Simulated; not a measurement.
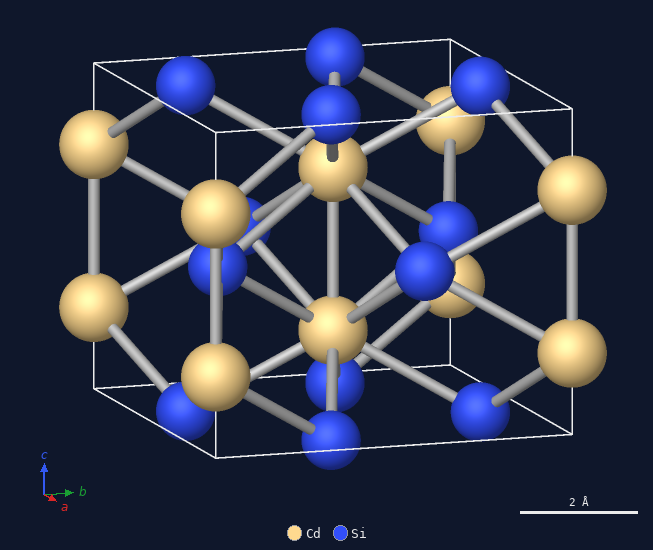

Shown here is a ball-and-stick view of the crystal, taken slightly off an axis. One conventional unit cell is framed, with atoms on its boundary repeated. Cell: a = 6.45 Å, b = 6.45 Å, c = 5.68 Å, α = 90.00°, β = 90.00°, γ = 90.00°.

The structure comes from a structure type filled with these elements by a generator (whether the compound takes this form wasn't checked). Earlier steps of the study may have refined or changed the cell and positions. It went into a calculation with the program.

### What structure is drawn here?

The stoichiometry is CdSi₂. The symmetry is that of I4/mcm (No. 140), on a body-centred tetragonal lattice. Atoms per cell: 12 (4 Cd, 8 Si). Each Cd has eight Si and two Cd (about 2.9 Å to Si, 2.8 Å to Cd). The neighbours of Si are four Cd and one Si (about 2.9 Å to Cd, 2.4 Å to Si). The bonds build a three-dimensional framework.

Run with DFT PBE, scalar-relativistic, plane waves, PAW and these settings: a cutoff energy of 420 eV, k-points about 0.15 Å⁻¹ apart, Gaussian smearing of 0.1 eV, no spin polarisation.

### Classify it as metallic or gapped, with the value.

A metal: bands cross the Fermi level.

### Predict the Bader charges.

Cd +0.14 e; Si -0.07 e.

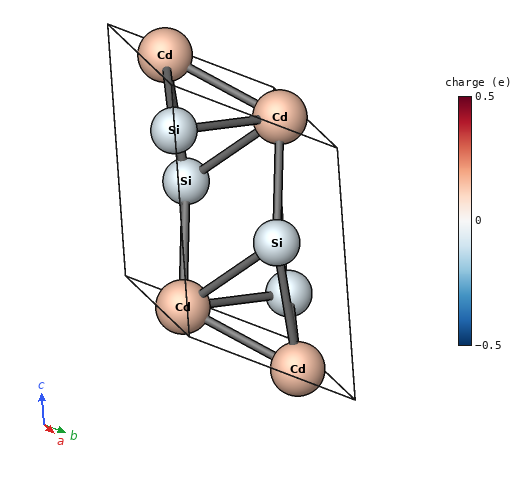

The atoms coloured by those charges. The run's cell of 6 atoms is drawn, so axes and origin can differ from the first picture.

### Does the calculation find this structure at rest?

Yes. All forces vanish to within 0.01 eV/Å. The pressure is 0.0 GPa, close to zero.

Time and hardware: the PBE single point behind this (6 atoms in its input) took 85 s of wall time on one thread of Arm Neoverse V2, with a peak memory of 0.75 GiB. The command was `dft run input.yaml --threads 1 --pin off --max-ram 2560MiB --backend cpu --events-out ev --progress --plain --runs-dir out`. The host was shared with other jobs. The program was a development build.
